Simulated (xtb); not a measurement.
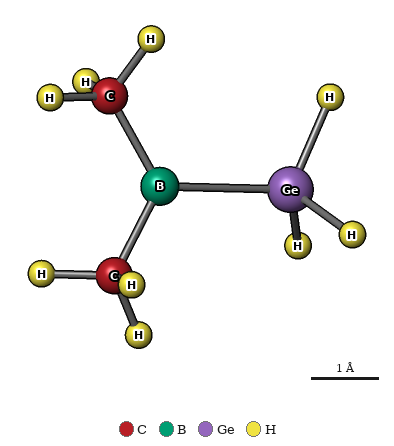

**Figure 1.** The structure (ball-and-stick view, seen at a tilt). Sticks mark near contacts. Bond lengths as drawn: B–C 1.56 Å, B–Ge 2.08 Å, C–H 1.09 to 1.10 Å and Ge–H 1.54 Å.

Run report: C2H9BGe, energy and gradient calculation

System: C2H9BGe, multiplicity 3, SMILES C[B](C)[GeH3].
Method: GFN2-xTB (xtb 6.7.1).

The geometry is that of the parent species in another charge or spin state. The geometry comes from this level: PBE0-D4/def2-TZVP.

**Log**
```
* xtb version 6.7.1
   ID    Z sym.   atoms
    1    6 c      1, 3
    2    5 b      2
    3   32 ge     4
    4    1 h      5-13

           -------------------------------------------------
          |                Calculation Setup                |
           -------------------------------------------------

          program call               : xtb --input xtb.inp --gfn 2 --grad -- coord
          coordinate file            : coord
          omp threads                :                     1

           -------------------------------------------------
          |                 G F N 2 - x T B                 |
           -------------------------------------------------

      * Hamiltonian:
        H0-scaling (s, p, d)           1.850000    2.230000    2.230000
        zeta-weighting                 0.500000
      * Dispersion:
        s8                             2.700000
        a1                             0.520000
        a2                             5.000000
        s9                             5.000000
      * Repulsion:
        kExp                           1.500000    1.000000
        rExp                           1.000000
      * Coulomb:
        alpha                          2.000000
        third order                    shell-resolved
        anisotropic                    true
        a3                             3.000000
        a5                             4.000000
        cn-shift                       1.200000
        cn-exp                         4.000000
        max-rad                        5.000000

          ...................................................
          :                      SETUP                      :
          :.................................................:
          :  # basis functions                  31          :
          :  # atomic orbitals                  30          :
          :  # shells                           18          :
          :  # electrons                        24          :
          :  max. iterations                   250          :
          :  Hamiltonian                  GFN2-xTB          :
          :  restarted?                      false          :
          :  GBSA solvation                  false          :
          :  PC potential                    false          :
          :  electronic temp.          300.0000000     K    :
          :  accuracy                    1.0000000          :
          :  -> integral cutoff          0.2500000E+02      :
          :  -> integral neglect         0.1000000E-07      :
          :  -> SCF convergence          0.1000000E-05 Eh   :
          :  -> wf. convergence          0.1000000E-03 e    :
          :  Broyden damping             0.4000000          :
          :  net charge                          0          :
          :  unpaired electrons                  2          :
          ...................................................

 iter      E             dE          RMSdq      gap      omega  full diag
   1    -11.1448308 -0.111448E+02  0.812E+00    1.00       0.0  T
   2     -9.6474246  0.149741E+01  0.135E+01    9.73       1.0  T
   3    -11.9333588 -0.228593E+01  0.522E+00    3.80       1.0  T
   4    -11.8513533  0.820055E-01  0.618E+00    5.30       1.0  T
   5    -11.7666179  0.847354E-01  0.614E+00    6.05       1.0  T
   6    -11.7715179 -0.489995E-02  0.428E+00    6.07       1.0  T
   7    -11.9519195 -0.180402E+00  0.239E+00    4.19       1.0  T
   8    -11.9720363 -0.201168E-01  0.199E+00    3.76       1.0  T
   9    -11.9754201 -0.338378E-02  0.183E+00    3.68       1.0  T
  10    -11.9936608 -0.182407E-01  0.782E-01    3.06       1.0  T
  11    -11.9922961  0.136469E-02  0.730E-01    3.15       1.0  T
  12    -11.9956528 -0.335667E-02  0.951E-02    2.80       1.0  T
  13    -11.9956674 -0.146277E-04  0.598E-02    2.80       1.0  T
  14    -11.9956805 -0.130579E-04  0.258E-02    2.84       1.1  T
  15    -11.9956837 -0.324429E-05  0.192E-02    2.84       1.4  T
  16    -11.9956878 -0.404168E-05  0.438E-03    2.83       6.3  T
  17    -11.9956880 -0.188433E-06  0.321E-04    2.83      86.5  T
  18    -11.9956880  0.769276E-09  0.574E-04    2.83      48.4  T

   *** convergence criteria satisfied after 18 iterations ***

         #    Occupation            Energy/Eh            Energy/eV
      -------------------------------------------------------------
         1        2.0000           -0.6133186             -16.6892
       ...           ...                  ...                  ...
         7        2.0000           -0.4515823             -12.2882
         8        2.0000           -0.4446304             -12.0990
         9        2.0000           -0.4333869             -11.7931
        10        2.0000           -0.4323156             -11.7639
        11        2.0000           -0.3962246             -10.7818
        12        1.0000           -0.3659215              -9.9572
        13        1.0000           -0.2178158              -5.9271 (HOMO)
        14                         -0.1139557              -3.1009 (LUMO)
        15                         -0.0978327              -2.6622
        16                         -0.0782352              -2.1289
        17                          0.0263253               0.7163
        18                          0.0367795               1.0008
       ...                                ...                  ...
        30                          1.0749167              29.2500
      -------------------------------------------------------------
                  HL-Gap            0.1038600 Eh            2.8262 eV
             Fermi-level           -0.2734794 Eh           -7.4418 eV

 transition dipole moment (au) for excitation:          12          13
     X       Y       Z
   0.2863  -0.0564  -0.3742  total (au/Debye):    0.475   1.206
 dE (eV)             :    4.030
 oscillator strength :  0.31440E-01

 SCC (total)                   0 d,  0 h,  0 min,  0.011 sec
 SCC setup                      ...        0 min,  0.000 sec (  0.907%)
 Dispersion                     ...        0 min,  0.000 sec (  0.654%)
 classical contributions        ...        0 min,  0.000 sec (  0.125%)
 integral evaluation            ...        0 min,  0.001 sec (  9.104%)
 iterations                     ...        0 min,  0.006 sec ( 56.642%)
 molecular gradient             ...        0 min,  0.002 sec ( 20.587%)
 printout                       ...        0 min,  0.001 sec ( 11.807%)

         :::::::::::::::::::::::::::::::::::::::::::::::::::::
         ::                     SUMMARY                     ::
         :::::::::::::::::::::::::::::::::::::::::::::::::::::
         :: total energy             -11.854741526145 Eh    ::
         :: gradient norm              0.052890812430 Eh/a0 ::
         :: HOMO-LUMO gap              2.826175144837 eV    ::
         ::.................................................::
         :: SCC energy               -11.995670919468 Eh    ::
         :: -> isotropic ES            0.020304832418 Eh    ::
         :: -> anisotropic ES          0.003899067849 Eh    ::
         :: -> anisotropic XC          0.005943418969 Eh    ::
         :: -> dispersion             -0.006322366715 Eh    ::
         :: repulsion energy           0.140929393323 Eh    ::
         :: add. restraining           0.000000000000 Eh    ::
         :: total charge              -0.000000000000 e     ::
         :::::::::::::::::::::::::::::::::::::::::::::::::::::

           -------------------------------------------------
          |                Property Printout                |
           -------------------------------------------------

    * Orbital Energies and Occupations

         #    Occupation            Energy/Eh            Energy/eV
      -------------------------------------------------------------
         1        2.0000           -0.6133186             -16.6892
         2        2.0000           -0.5660312             -15.4025
         3        2.0000           -0.5603967             -15.2492
         4        2.0000           -0.4658436             -12.6762
         5        2.0000           -0.4590715             -12.4920
         6        2.0000           -0.4581131             -12.4659
         7        2.0000           -0.4515823             -12.2882
         8        2.0000           -0.4446304             -12.0990
         9        2.0000           -0.4333869             -11.7931
        10        2.0000           -0.4323156             -11.7639
        11        2.0000           -0.3962246             -10.7818
        12        1.0000           -0.3659215              -9.9572
        13        1.0000           -0.2178158              -5.9271 (HOMO)
        14                         -0.1139557              -3.1009 (LUMO)
        15                         -0.0978327              -2.6622
        16                         -0.0782352              -2.1289
        17                          0.0263253               0.7163
        18                          0.0367795               1.0008
        19                          0.0483151               1.3147
        20                          0.1608695               4.3775
        21                          0.1969669               5.3597
        22                          0.2038877               5.5481
        23                          0.2128594               5.7922
        24                          0.2289923               6.2312
       ...                                ...                  ...
        30                          1.0749167              29.2500
      -------------------------------------------------------------
                  HL-Gap            0.1038600 Eh            2.8262 eV
             Fermi-level           -0.2734794 Eh           -7.4418 eV

     #   Z          covCN         q      C6AA      α(0)
     1   6          3.673    -0.168    24.037     7.026
     2   5          2.736     0.130    19.409     7.378
     3   6          3.674    -0.167    24.003     7.021
     4  32          3.713     0.125   169.299    23.361
     5   1          0.924     0.026     2.645     2.543
     6   1          0.923     0.025     2.658     2.550
     7   1          0.924     0.043     2.414     2.430
     8   1          0.924     0.041     2.431     2.438
     9   1          0.923     0.025     2.653     2.547
    10   1          0.924     0.024     2.676     2.558
    11   1          0.925    -0.036     3.759     3.032
    12   1          0.926    -0.032     3.678     2.999
    13   1          0.925    -0.037     3.782     3.041

 Mol. C6AA /au·bohr⁶  :       1806.208126
 Mol. C8AA /au·bohr⁸  :      66573.903437
 Mol. α(0) /au        :         68.923837

Wiberg/Mayer (AO) data.
largest (>0.10) Wiberg bond orders for each atom

 ---------------------------------------------------------------------------
     #   Z sym  total        # sym  WBO       # sym  WBO       # sym  WBO
 ---------------------------------------------------------------------------
     1   6      3.966 --     2      0.994     5      0.973     6      0.964
                             7      0.954
     2   5      2.965 --     3      0.994     1      0.994     4      0.740
     3   6      3.966 --     2      0.994    10      0.972     9      0.959
                             8      0.955
     4  32      3.337 --    12      0.830    11      0.810    13      0.809
                             2      0.740
     5   1      0.999 --     1      0.973
     6   1      0.999 --     1      0.964
     7   1      0.997 --     1      0.954
     8   1      0.997 --     3      0.955
     9   1      0.999 --     3      0.959
    10   1      0.999 --     3      0.972
    11   1      0.993 --     4      0.810
    12   1      0.996 --     4      0.830
    13   1      0.993 --     4      0.809
 ---------------------------------------------------------------------------

Topologies differ in total number of bonds
Writing topology from bond orders to xtbtopo.mol

molecular dipole:
                 x           y           z       tot (Debye)
 q only:       -0.051      -0.032      -0.033
   full:       -0.026      -0.051      -0.009       0.146
molecular quadrupole (traceless):
                xx          xy          yy          xz          yz          zz
 q only:        0.090       0.180      -0.240      -0.308       0.259       0.150
  q+dip:        0.044       0.069      -0.145       0.255      -0.058       0.101
   full:        0.171       0.203       0.146       0.639       0.092      -0.316

           -------------------------------------------------
          | TOTAL ENERGY              -11.854741526145 Eh   |
          | GRADIENT NORM               0.052890812430 Eh/α |
          | HOMO-LUMO GAP               2.826175144837 eV   |
           -------------------------------------------------

------------------------------------------------------------------------
------------------------------------------------------------------------
 total:
 *  cpu-time:     0 d,  0 h,  0 min,  0.022 sec
 * ratio c/w:     0.999 speedup
 SCF:
 *  cpu-time:     0 d,  0 h,  0 min,  0.011 sec
 * ratio c/w:     0.999 speedup
```

**Standard error**
```
normal termination of xtb
```

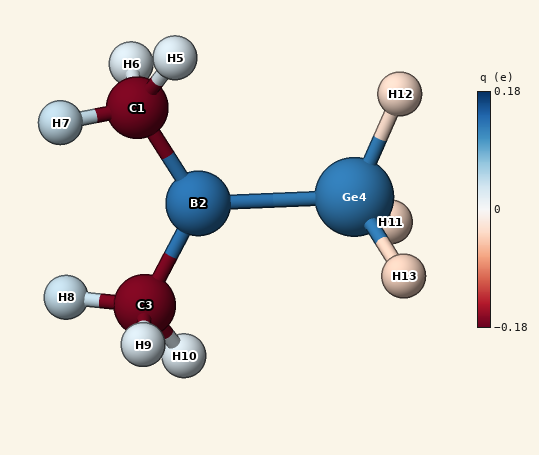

**Figure 2.** Mulliken charges, as the colour of each atom (ball-and-stick view, seen at a tilt; atoms are numbered from 1 in the order of the input). By element: C −0.17, B +0.13, Ge +0.13 and H −0.04 to +0.04 e.

This output came from the following input.

**The input (coord)**
```
$coord
     -0.341851455945      3.026585361201     -0.914060526481  c
      0.215617750820      0.324465975598      0.113194594865  b
      2.406566219711     -0.164973090680      2.021062090287  c
     -1.975708663296     -2.719693838561     -1.061459164202  ge
     -1.017995463336      3.089891186376     -2.863501996645  h
     -1.933567770717      3.722949438125      0.236593710803  h
      1.202810678324      4.376038786796     -0.659136472269  h
      2.950996316216      1.502332269077      3.115591461671  h
      4.050061030298     -0.631735443462      0.828266960423  h
      2.152209083336     -1.777287420211      3.283210168925  h
     -3.352185172474     -3.955574724067      1.195629719051  h
     -4.006597329432     -2.044305721620     -3.040191389298  h
     -0.311615837951     -4.814644220322     -2.227042237871  h
$end
```

**File xtb.inp**
```
$chrg 0
$spin 2
$end
```

Run as:
```bash
xtb --input xtb.inp --gfn 2 --grad -- coord | tee xtb.out
```

**Results in brief**

| quantity | value |
| --- | --- |
| outcome | converged |
| electrons treated | 24 |
| total energy | −11.854742 hartree |
| dispersion energy | −0.006322 hartree |
| basis functions | 31 |
| largest force | 1.662 eV/Å |
| dipole moment | 0.15 D |
| hardware | 1 thread of Arm Neoverse N1, 90 GiB of memory available, shared host |
| peak memory | 0.07 GiB |
